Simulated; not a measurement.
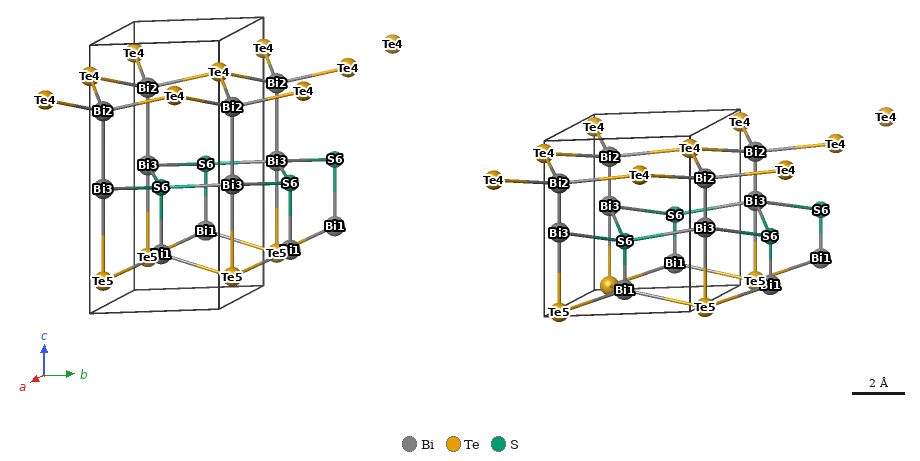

Two geometries of a crystal of Bi$_{3}$Te$_{2}$S (a generated structure, set up in P3m1) (coarse preliminary run), drawn at one scale. One is the start of a relaxation, the other its converged end. Style: ball-and-stick. Shown: the cell of the calculation, repeated 2 × 2 × 1 with one cell outlined, slightly off an axis.

All numbers below come from DFT PBE, scalar-relativistic, plane waves, PAW. Set-up: plane-wave cutoff 420 eV; k-point mesh 3 × 3 × 4; occupations gaussian; smearing width 0.1 eV; no spin polarisation; cell and atoms relaxed; force threshold 0.04 eV/Å; at most 70 steps.

Which geometry has the lower energy?

The left one is the relaxed one. Over 23 accepted moves (26 points after the start) the energy falls by 4812 meV per atom. The largest force component goes from 51 to 0.018 eV/Å. The pressure goes from 58.39 to 0.04 GPa. At 3 points the geometry stayed and the basis and grid were re-selected for the new cell (energy shift of 51.5 meV per atom at most each time). The largest move relative to the cell is that of Te5, 0.62 Å along +c. By element the largest moves are Te 0.62 Å, Bi 0.60 Å, S 0.29 Å. The drawn cell changes as follows: a = b 5.809 → 5.140 Å (−11.5 %), c 7.012 → 10.715 Å (+52.8 %); the volume changes by +19.7 %. Near-neighbour distances that change, for instance: Bi2–Te5 1.864 → 3.937 Å, Bi2–Bi3 1.960 → 3.101 Å, Bi1–Te4 3.799 → 4.833 Å, Bi1–S6 1.946 → 2.663 Å. Among the angles between lasting bonds that change: Bi3–Bi2–Te4 99.4° → 105.5°, Te5–Bi1–S6 98.0° → 103.3°, Bi2–Te4–Bi2 117.4° → 113.1°. The space group stays P3m1 (No. 156).

Run time: the PBE cell relaxation behind this (6 atoms in its input) took 5.1 min on one thread of Arm Neoverse V1, with a peak memory of 0.47 GiB. The command was `dft run input.yaml --threads 1 --pin off --max-ram 2560MiB --backend cpu --events-out ev --progress --plain --runs-dir out`. The host was shared, and the program was a development build.
